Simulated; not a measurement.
# Pair distribution of amorphous Ge₂Sb₂Te₅

Amorphous Ge₂Sb₂Te₅ at 5.63 g/cm³. 72 atoms were held at 1400 K for 1.05 ps with the machine-learned potential MACE-MP-0b2 and cooled to 300 K within 4 ps, a quench that leaves the atoms little time to order. After that the atoms were relaxed with PBE+D3(BJ) in the fixed cell. The density was set from the start. g(r) compares the number of pairs at each distance with that of a uniform spread of atoms; distances are smeared by 0.07 Å.

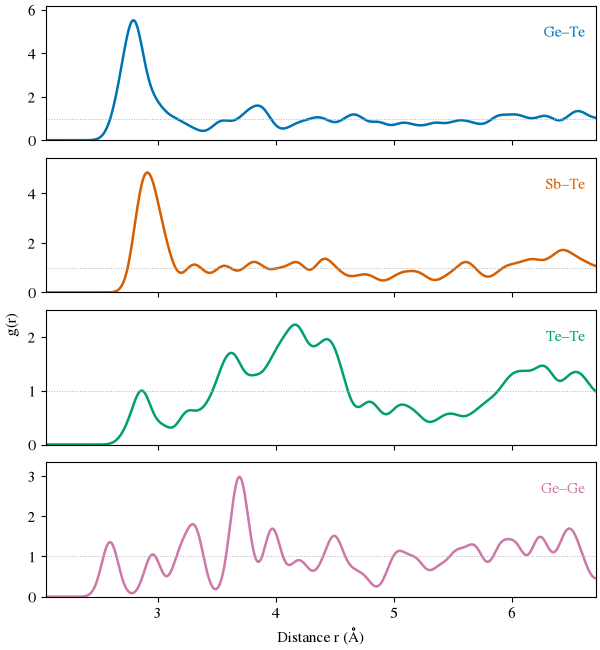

g(r) of Ge–Te peaks at 2.8 Å. Counted to 3.4 Å, a Ge atom has 3.1 Te neighbours on average, and 0.1 Å less or more makes that 3.0 or 3.2. g(r) of Sb–Te peaks at 2.9 Å. The first shell has no sharp end: counted to 3.2 Å, a Sb atom has 2.4 Te neighbours on average, and 0.1 Å less or more makes that 2.3 or 2.6. Beyond 6.7 Å, half the width of the box, the cell's own copies would show.

Values given without a source come from calculations.

Cost of the run (relaxation of atoms, PBE+D3(BJ), Ge2Sb2Te5, 72 atoms, k-mesh 1×1×1, cutoff 420 eV): 25 min of wall time on 4 threads of Arm Neoverse V1, shared host.
